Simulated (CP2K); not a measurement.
# Inner-shell spectrum of carboxyacetonitrile, part 2 of 2

Wanted: line positions and strengths at the O K edge of carboxyacetonitrile.

CP2K 2026.2; core excitations of carboxyacetonitrile by linear-response TDDFT with core-valence separation.

So far. Step 2 (Geometry): The optimisation converged. Bond lengths (Å): N1–C2 1.162, C2–C3 1.454, C3–C4 1.525, C4–O5 1.210, C4–O6 1.362, C–H 1.101, O–H 0.980. Step 4 (GW2X correction, O K edge): Against PBEh(45%) in aug-cc-pVDZ, the leading lines move by +5.00 eV (O5, to 532.43) and +5.36 eV (O6, to 536.30).

### 5. Another functional, O K edge

Level of this step: core excitations by linear-response TDDFT with core-valence separation, all-electron GAPW, BHandHLYP (CP2K).

Changed: functional from PBEh(45%) to BHandHLYP.

File run.inp:

```
&GLOBAL
  PROJECT mol
  RUN_TYPE ENERGY
  PRINT_LEVEL LOW
  PREFERRED_DIAG_LIBRARY SCALAPACK
&END GLOBAL
&FORCE_EVAL
  &DFT
    BASIS_SET_FILE_NAME EMSL_BASIS_SETS
    POTENTIAL_FILE_NAME POTENTIAL
    AUTO_BASIS RI_XAS MEDIUM
    CHARGE 0
    &MGRID
      CUTOFF 300
      REL_CUTOFF 50
      NGRIDS 5
    &END MGRID
    &QS
      METHOD GAPW
    &END QS
    &POISSON
      PERIODIC NONE
      PSOLVER WAVELET
    &END POISSON
    &SCF
      SCF_GUESS ATOMIC
      EPS_SCF 1.0E-07
      MAX_SCF 60
    &END SCF
    &XC
      &XC_FUNCTIONAL
        &HYB_GGA_XC_BHANDHLYP
        &END HYB_GGA_XC_BHANDHLYP
      &END XC_FUNCTIONAL
      &HF
        FRACTION 0.5
        &MEMORY
          MAX_MEMORY 4800
        &END MEMORY
      &END HF
    &END XC
    &XAS_TDP
      &DONOR_STATES
        DEFINE_EXCITED BY_INDEX
        ATOM_LIST 5 6
        STATE_TYPES 1s 1s
        N_SEARCH 6
        LOCALIZE
      &END DONOR_STATES
      TAMM_DANCOFF T
      N_EXCITED 30
      GRID O 150 200
      &KERNEL
        RI_REGION 3
        &XC_FUNCTIONAL
          &HYB_GGA_XC_BHANDHLYP
          &END HYB_GGA_XC_BHANDHLYP
        &END XC_FUNCTIONAL
        &EXACT_EXCHANGE
          FRACTION 0.5
        &END EXACT_EXCHANGE
      &END KERNEL
    &END XAS_TDP
    &LOCALIZE
    &END LOCALIZE
  &END DFT
  &SUBSYS
    &CELL
      ABC 13 13 13
      PERIODIC NONE
    &END CELL
    &TOPOLOGY
      &CENTER_COORDINATES
      &END CENTER_COORDINATES
    &END TOPOLOGY
    &COORD
      N    -2.276177    1.271187    1.204081
      C    -1.546331    0.667496    0.530764
      C    -0.643595   -0.094811   -0.317355
      C     0.803280   -0.039231    0.160678
      O     1.224820    0.561731    1.123183
      O     1.584895   -0.782987   -0.670203
      H    -0.958289   -1.148727   -0.358258
      H    -0.686204    0.276028   -1.352838
      H     2.497601   -0.710686   -0.320051
    &END COORD
    &KIND N
      BASIS_SET aug-cc-pVDZ
      POTENTIAL ALL
    &END KIND
    &KIND C
      BASIS_SET aug-cc-pVDZ
      POTENTIAL ALL
    &END KIND
    &KIND O
      BASIS_SET aug-cc-pVDZ
      POTENTIAL ALL
    &END KIND
    &KIND H
      BASIS_SET aug-cc-pVDZ
      POTENTIAL ALL
    &END KIND
  &END SUBSYS
&END FORCE_EVAL
```

Command:

```sh
> OMP_NUM_THREADS=2 cp2k.psmp -i run.inp -o run.out
```

Numbers of over 12 decimals in the logs are rounded to 6 here.

The program printed:

```text
 [... SCF ...]
 Total energy:                                              -321.186544
 [...]
  # Start of calculations for donor state of type 1s for atom   5 of kind O
    The following localized MO(s) have been associated with the donor state(s)
    based on the overlap with the components of a minimal STO basis:
                                             Spin   MO index     overlap(sum)
                                                1          2          0.99622
[...]
Mulliken population analysis retricted to the associated MO(s) yields:
                                                  Spin  MO index     charge
                                                     1         1      0.997
    Calculations done:
    First singlet XAS excitation energy (eV):                533.589727
  !===========================================================================!
  !     End of TDDFPT driven X-rays absorption spectroscopy calculations      !
  !===========================================================================!
 ENERGY| Total FORCE_EVAL ( QS ) energy [hartree]           -321.186544
```

The job ended after 89 s (2 threads of Arm Neoverse V1, shared host; peak memory 1.6 GiB; 2.5 min of CPU time).

Against PBEh(45%) in aug-cc-pVDZ, the leading lines move by +2.55 eV (O5, to 529.98) and +2.65 eV (O6, to 533.59). The next line of O5 over the strength cut lies 4.11 eV higher, against 4.03.

### 6. Another basis, O K edge

Changed: basis from aug-cc-pVDZ to pc-1.

File run.inp:

```
&GLOBAL
  PROJECT mol
  RUN_TYPE ENERGY
  PRINT_LEVEL LOW
  PREFERRED_DIAG_LIBRARY SCALAPACK
&END GLOBAL
&FORCE_EVAL
  &DFT
    BASIS_SET_FILE_NAME EMSL_BASIS_SETS
    POTENTIAL_FILE_NAME POTENTIAL
    AUTO_BASIS RI_XAS MEDIUM
    CHARGE 0
    &MGRID
      CUTOFF 300
      REL_CUTOFF 50
      NGRIDS 5
    &END MGRID
    &QS
      METHOD GAPW
    &END QS
    &POISSON
      PERIODIC NONE
      PSOLVER WAVELET
    &END POISSON
    &SCF
      SCF_GUESS ATOMIC
      EPS_SCF 1.0E-07
      MAX_SCF 60
    &END SCF
    &XC
      &XC_FUNCTIONAL
        &HYB_GGA_XC_PBEH
          _BETA 0.45
        &END HYB_GGA_XC_PBEH
      &END XC_FUNCTIONAL
      &HF
        FRACTION 0.45
        &MEMORY
          MAX_MEMORY 4800
        &END MEMORY
      &END HF
    &END XC
    &XAS_TDP
      &DONOR_STATES
        DEFINE_EXCITED BY_INDEX
        ATOM_LIST 5 6
        STATE_TYPES 1s 1s
        N_SEARCH 6
        LOCALIZE
      &END DONOR_STATES
      TAMM_DANCOFF T
      N_EXCITED 30
      GRID O 150 200
      &KERNEL
        RI_REGION 3
        &XC_FUNCTIONAL
          &HYB_GGA_XC_PBEH
            _BETA 0.45
          &END HYB_GGA_XC_PBEH
        &END XC_FUNCTIONAL
        &EXACT_EXCHANGE
          FRACTION 0.45
        &END EXACT_EXCHANGE
      &END KERNEL
    &END XAS_TDP
    &LOCALIZE
    &END LOCALIZE
  &END DFT
  &SUBSYS
    &CELL
      ABC 13 13 13
      PERIODIC NONE
    &END CELL
    &TOPOLOGY
      &CENTER_COORDINATES
      &END CENTER_COORDINATES
    &END TOPOLOGY
    &COORD
      N    -2.276177    1.271187    1.204081
      C    -1.546331    0.667496    0.530764
      C    -0.643595   -0.094811   -0.317355
      C     0.803280   -0.039231    0.160678
      O     1.224820    0.561731    1.123183
      O     1.584895   -0.782987   -0.670203
      H    -0.958289   -1.148727   -0.358258
      H    -0.686204    0.276028   -1.352838
      H     2.497601   -0.710686   -0.320051
    &END COORD
    &KIND N
      BASIS_SET pc-1
      POTENTIAL ALL
    &END KIND
    &KIND C
      BASIS_SET pc-1
      POTENTIAL ALL
    &END KIND
    &KIND O
      BASIS_SET pc-1
      POTENTIAL ALL
    &END KIND
    &KIND H
      BASIS_SET pc-1
      POTENTIAL ALL
    &END KIND
  &END SUBSYS
&END FORCE_EVAL
```

The program printed:

```text
 [... SCF ...]
 Total energy:                                              -320.897772
 [...]
  # Start of calculations for donor state of type 1s for atom   5 of kind O
    The following localized MO(s) have been associated with the donor state(s)
    based on the overlap with the components of a minimal STO basis:
                                             Spin   MO index     overlap(sum)
                                                1          2          0.99864
[...]
Mulliken population analysis retricted to the associated MO(s) yields:
                                                  Spin  MO index     charge
                                                     1         1      0.999
    Calculations done:
    First singlet XAS excitation energy (eV):                530.317789
  !===========================================================================!
  !     End of TDDFPT driven X-rays absorption spectroscopy calculations      !
  !===========================================================================!
 ENERGY| Total FORCE_EVAL ( QS ) energy [hartree]           -320.897772
```

Run time: 46 s. Hardware: 2 threads; peak memory 1.2 GiB; 71 s of CPU time.

Against PBEh(45%) in aug-cc-pVDZ, the leading lines move by -0.70 eV (O5, to 526.73) and -0.62 eV (O6, to 530.32); the strength of O5's goes from 0.0413 to 0.0435. The next line of O5 over the strength cut lies 5.21 eV higher, against 4.03.

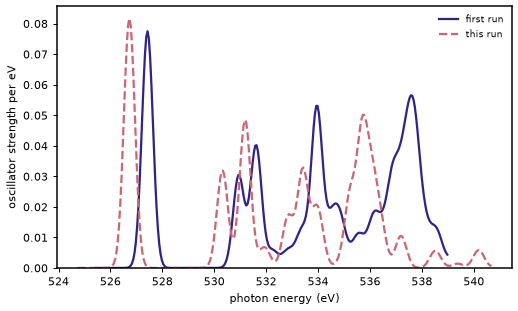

This run beside the first.

### 7. Full TDDFT, O K edge

Changed: the Tamm–Dancoff approximation dropped. The orbitals of the earlier run with this functional and basis are copied in, so most of the SCF is skipped.

File run.inp:

```
&GLOBAL
  PROJECT mol
  RUN_TYPE ENERGY
  PRINT_LEVEL LOW
  PREFERRED_DIAG_LIBRARY SCALAPACK
&END GLOBAL
&FORCE_EVAL
  &DFT
    BASIS_SET_FILE_NAME EMSL_BASIS_SETS
    POTENTIAL_FILE_NAME POTENTIAL
    AUTO_BASIS RI_XAS MEDIUM
    CHARGE 0
    &MGRID
      CUTOFF 300
      REL_CUTOFF 50
      NGRIDS 5
    &END MGRID
    &QS
      METHOD GAPW
    &END QS
    &POISSON
      PERIODIC NONE
      PSOLVER WAVELET
    &END POISSON
    &SCF
      SCF_GUESS RESTART
      EPS_SCF 1.0E-07
      MAX_SCF 60
    &END SCF
    &XC
      &XC_FUNCTIONAL
        &HYB_GGA_XC_PBEH
          _BETA 0.45
        &END HYB_GGA_XC_PBEH
      &END XC_FUNCTIONAL
      &HF
        FRACTION 0.45
        &MEMORY
          MAX_MEMORY 4800
        &END MEMORY
      &END HF
    &END XC
    &XAS_TDP
      &DONOR_STATES
        DEFINE_EXCITED BY_INDEX
        ATOM_LIST 5 6
        STATE_TYPES 1s 1s
        N_SEARCH 6
        LOCALIZE
      &END DONOR_STATES
      TAMM_DANCOFF F
      N_EXCITED 30
      GRID O 150 200
      &KERNEL
        RI_REGION 3
        &XC_FUNCTIONAL
          &HYB_GGA_XC_PBEH
            _BETA 0.45
          &END HYB_GGA_XC_PBEH
        &END XC_FUNCTIONAL
        &EXACT_EXCHANGE
          FRACTION 0.45
        &END EXACT_EXCHANGE
      &END KERNEL
    &END XAS_TDP
    &LOCALIZE
    &END LOCALIZE
  &END DFT
  &SUBSYS
    &CELL
      ABC 13 13 13
      PERIODIC NONE
    &END CELL
    &TOPOLOGY
      &CENTER_COORDINATES
      &END CENTER_COORDINATES
    &END TOPOLOGY
    &COORD
      N    -2.276177    1.271187    1.204081
      C    -1.546331    0.667496    0.530764
      C    -0.643595   -0.094811   -0.317355
      C     0.803280   -0.039231    0.160678
      O     1.224820    0.561731    1.123183
      O     1.584895   -0.782987   -0.670203
      H    -0.958289   -1.148727   -0.358258
      H    -0.686204    0.276028   -1.352838
      H     2.497601   -0.710686   -0.320051
    &END COORD
    &KIND N
      BASIS_SET aug-cc-pVDZ
      POTENTIAL ALL
    &END KIND
    &KIND C
      BASIS_SET aug-cc-pVDZ
      POTENTIAL ALL
    &END KIND
    &KIND O
      BASIS_SET aug-cc-pVDZ
      POTENTIAL ALL
    &END KIND
    &KIND H
      BASIS_SET aug-cc-pVDZ
      POTENTIAL ALL
    &END KIND
  &END SUBSYS
&END FORCE_EVAL
```

The program printed:

```text
 [... SCF ...]
 Total energy:                                              -321.014252
 [...]
  # Start of calculations for donor state of type 1s for atom   5 of kind O
    The following localized MO(s) have been associated with the donor state(s)
    based on the overlap with the components of a minimal STO basis:
                                             Spin   MO index     overlap(sum)
                                                1          2          0.99618
[...]
Mulliken population analysis retricted to the associated MO(s) yields:
                                                  Spin  MO index     charge
                                                     1         1      0.997
    Calculations done:
    First singlet XAS excitation energy (eV):                530.940065
  !===========================================================================!
  !     End of TDDFPT driven X-rays absorption spectroscopy calculations      !
  !===========================================================================!
 ENERGY| Total FORCE_EVAL ( QS ) energy [hartree]           -321.014252
```

Elapsed: 24 s, on 2 threads; peak memory 1.6 GiB; 39 s of CPU time.

Against PBEh(45%) in aug-cc-pVDZ, the leading lines stay where they were.

### 8. Another input, O K edge

In this try the input is made faulty on purpose, to show what that does.

File run.inp:

```
&GLOBAL
  PROJECT mol
  RUN_TYPE ENERGY
  PRINT_LEVEL LOW
  PREFERRED_DIAG_LIBRARY SCALAPACK
&END GLOBAL
&FORCE_EVAL
  &DFT
    BASIS_SET_FILE_NAME EMSL_BASIS_SETS
    POTENTIAL_FILE_NAME POTENTIAL
    AUTO_BASIS RI_XAS MEDIUM
    CHARGE 0
    &MGRID
      CUTOFF 300
      REL_CUTOFF 50
      NGRIDS 5
    &END MGRID
    &QS
      METHOD GAPW
    &END QS
    &POISSON
      PERIODIC NONE
      PSOLVER WAVELET
    &END POISSON
    &SCF
      SCF_GUESS RESTART
      EPS_SCF 1.0E-07
      MAX_SCF 60
    &END SCF
    &XC
      &XC_FUNCTIONAL
        &HYB_GGA_XC_PBEH
          _BETA 0.45
        &END HYB_GGA_XC_PBEH
      &END XC_FUNCTIONAL
      &HF
        FRACTION 0.45
        &MEMORY
          MAX_MEMORY 4800
        &END MEMORY
      &END HF
    &END XC
    &XAS_TDP
      &DONOR_STATES
        DEFINE_EXCITED BY_INDEX
        ATOM_LIST 5 6
        STATE_TYPES 1s 1s
        N_SEARCH 6
        LOCALIZE
      &END DONOR_STATES
      TAMM_DANCOFF T
      N_EXCITED 2
      GRID O 150 200
      &KERNEL
        RI_REGION 3
        &XC_FUNCTIONAL
          &HYB_GGA_XC_PBEH
            _BETA 0.45
          &END HYB_GGA_XC_PBEH
        &END XC_FUNCTIONAL
        &EXACT_EXCHANGE
          FRACTION 0.45
        &END EXACT_EXCHANGE
      &END KERNEL
    &END XAS_TDP
    &LOCALIZE
    &END LOCALIZE
  &END DFT
  &SUBSYS
    &CELL
      ABC 13 13 13
      PERIODIC NONE
    &END CELL
    &TOPOLOGY
      &CENTER_COORDINATES
      &END CENTER_COORDINATES
    &END TOPOLOGY
    &COORD
      N    -2.276177    1.271187    1.204081
      C    -1.546331    0.667496    0.530764
      C    -0.643595   -0.094811   -0.317355
      C     0.803280   -0.039231    0.160678
      O     1.224820    0.561731    1.123183
      O     1.584895   -0.782987   -0.670203
      H    -0.958289   -1.148727   -0.358258
      H    -0.686204    0.276028   -1.352838
      H     2.497601   -0.710686   -0.320051
    &END COORD
    &KIND N
      BASIS_SET aug-cc-pVDZ
      POTENTIAL ALL
    &END KIND
    &KIND C
      BASIS_SET aug-cc-pVDZ
      POTENTIAL ALL
    &END KIND
    &KIND O
      BASIS_SET aug-cc-pVDZ
      POTENTIAL ALL
    &END KIND
    &KIND H
      BASIS_SET aug-cc-pVDZ
      POTENTIAL ALL
    &END KIND
  &END SUBSYS
&END FORCE_EVAL
```

The program printed:

```text
 [... SCF ...]
 Total energy:                                              -321.014252
 [...]
  # Start of calculations for donor state of type 1s for atom   5 of kind O
    The following localized MO(s) have been associated with the donor state(s)
    based on the overlap with the components of a minimal STO basis:
                                             Spin   MO index     overlap(sum)
                                                1          2          0.99618
[...]
Mulliken population analysis retricted to the associated MO(s) yields:
                                                  Spin  MO index     charge
                                                     1         1      0.997
    Calculations done:
    First singlet XAS excitation energy (eV):                530.940362
  !===========================================================================!
  !     End of TDDFPT driven X-rays absorption spectroscopy calculations      !
  !===========================================================================!
 ENERGY| Total FORCE_EVAL ( QS ) energy [hartree]           -321.014252
```

Wall time 23 s (2 threads); peak memory 1.6 GiB; 39 s of CPU time.

The input has a fault: far too few excited states. Against PBEh(45%) in aug-cc-pVDZ, the leading lines stay where they were.

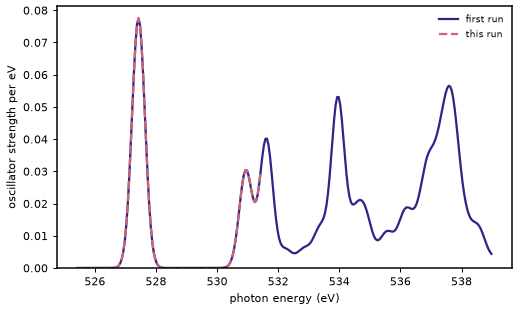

This run beside the first.

### 9. The O K edge level by level

| level | exact exchange (%) | O5 (eV) | O6 (eV) |
| --- | --- | --- | --- |
| PBEh(45%) | 45 | 527.43 | 530.94 |
| BHandHLYP | 50 | 529.98 | 533.59 |
| PBEh(45%) + GW2X | 45 | 532.43 | 536.30 |

Leading lines.

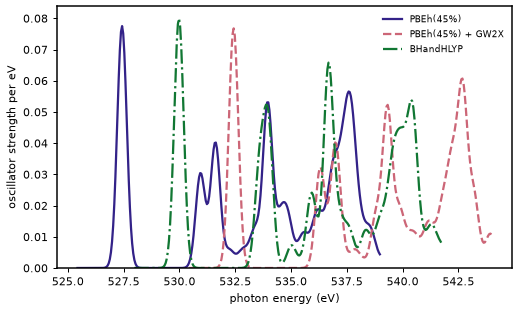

The spectrum at each level.

### 10. Results

| Property | Result |
| --- | --- |
| O 1s ionisation energy, PBEh(45%) + GW2X | O5 538.77 and O6 540.66 eV |
| O K edge, leading lines, PBEh(45%) + GW2X | O5 532.43 eV and O6 536.30 eV |

**Reading.** At the O K edge the leading line of O5 moves from 527.4 eV (PBEh(45%)) to 530.0 eV (BHandHLYP); with GW2X it lies at 532.4 eV (PBEh(45%)). At PBEh(45%) + GW2X the leading lines run from O5 (bonded to C) to O6 (bonded to C and H) over 3.87 eV. Lines are vertical, at one geometry, with no vibrational structure. GW2X ionisation energies and lines can be off by 1 to 2 eV either way, and a good line position may hide errors that cancel. These values hold no scalar relativity, about 0.4 eV for O 1s. Rydberg lines, and the discretised continuum above threshold, depend on the basis and the box.

[Banner, clock and machine lines of the logs are left out without a mark of their own.]

[Logs are printed without paths, hosts, clocks, repeated set-up lines and the standing remarks that a program may print on its own settings, such as how far it seeks lower states.]

[Hosts, paths, dates, database ids (printed as entryN), source tags and the programs' standing remarks are cut or masked in the printed files.]
